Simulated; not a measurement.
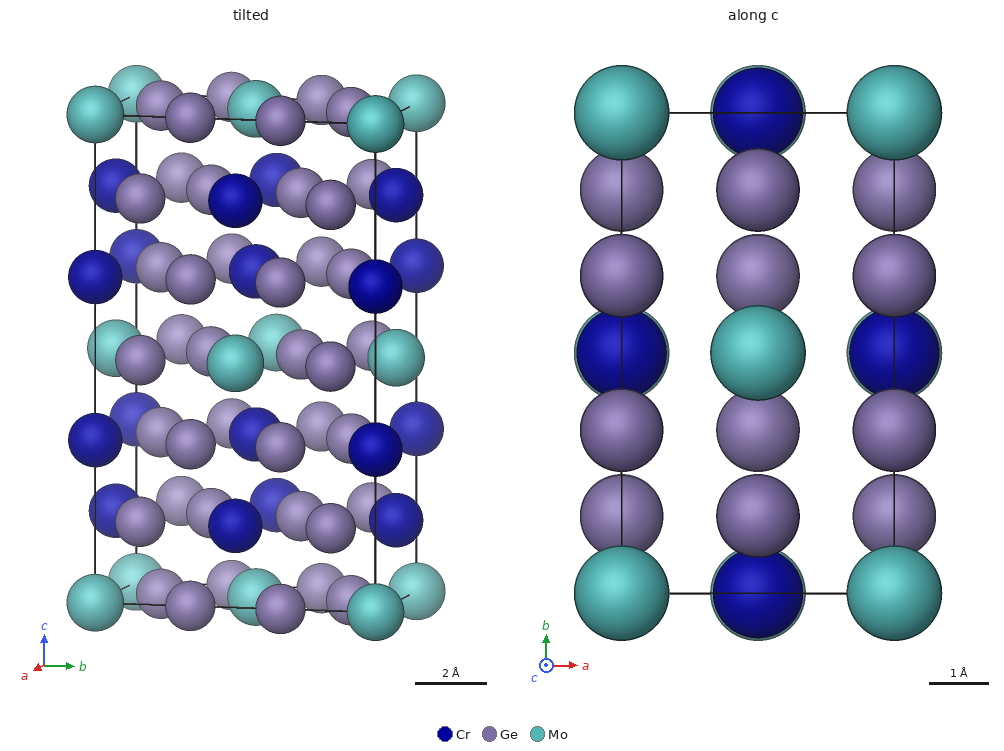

Structure drawing (spheres-only), viewed slightly off an axis and along the c axis. The conventional unit cell is drawn as a box.

Cr$_{2}$Ge$_{6}$Mo, space group Fmmm (No. 69), a = 4.629 Å, b = 8.153 Å, c = 13.871 Å, α = 90.00°, β = 90.00°, γ = 90.00°. The starting point was a structure type filled with these elements by a generator (whether the compound takes this form wasn't checked). Earlier steps of the study, as a rule a relaxation of our own, may have changed the cell and positions, so they can lie some per cent off the listed ones. It was run through an electronic-structure code as a DFT input.

This one geometry was computed with an electronic-structure code (DFT, plane waves, PAW) at three levels of theory: PBE, r2SCAN and LDA.

**Which level gives the highest pressure at this volume, and what does that say about its equilibrium volume?**

Highest: PBE (0.0 GPa), which points to the largest equilibrium volume. Lowest, with the smallest volume: LDA (-9.6 GPa). Levels within 0.5 GPa of each other can't be told apart.

**How does the band gap change with the level of theory?**

All levels give a metal.

**Collect the results in a table.**

| level | cutoff (eV) | k-mesh of the run's cell | gap (eV) | pressure (GPa) |
| --- | --- | --- | --- | --- |
| PBE | 420 | 10×10×10 | metal | 0.0 |
| r2SCAN | 500 | 10×10×10 | metal | -4.2 |
| LDA | 420 | 10×10×10 | metal | -9.6 |

Gaps are taken on the k-mesh, the band path or extra points of each run.

Wall-clock times with 9 atoms in the input: LDA single point, 73 s; PBE single point, 76 s; r2SCAN single point, 1.9 min. They ran on 4 threads of Intel Xeon Platinum 8375C (Ice Lake). Launch command: `dft run input.yaml --threads 4 --pin off --max-ram 8192MiB --backend cpu --events-out ev --progress --plain --runs-dir out`. This isn't a like-for-like benchmark. The hosts were shared, and the program was a development build.
